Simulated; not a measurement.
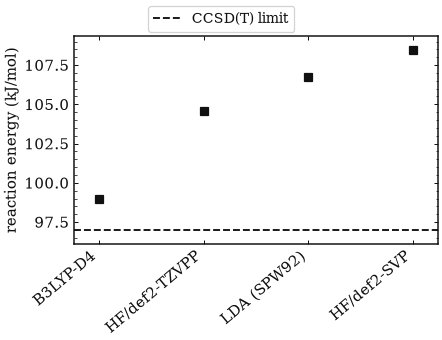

Electronic reaction energy of SiH₃TeF (F[SiH2][TeH]) + CH₄S (CS) → CH₄STe (SC[TeH]) + SiH₃F (F[SiH3]) (SMILES in brackets) at several levels (functionals in def2-TZVPP unless a basis is named), isolated molecules at PBE0-D4 triple-zeta geometries, minima by their frequencies, no zero-point or thermal terms. The line is frozen-core CCSD(T) at the basis limit (MP2 extrapolated from triple and quadruple zeta, plus CCSD(T) less MP2 in a smaller set). The distance of HF/def2-SVP to the limit includes basis error. Core potentials past Kr.

Question: Which level comes closest to the line (CCSD(T) limit), and which misses most?

Answer: Closest B3LYP-D4 (98.9 kJ/mol), against 97.0 kJ/mol; farthest HF/def2-SVP (108.4 kJ/mol).

Question: What range do the values span, the line included?

Answer: From 97.0 kJ/mol (CCSD(T) limit) to 108.4 kJ/mol (HF/def2-SVP).

Note: outer-core shells are correlated without core-valence functions, which makes the correlated values less sure; spin-orbit coupling is left out, and with Te it can shift these values.
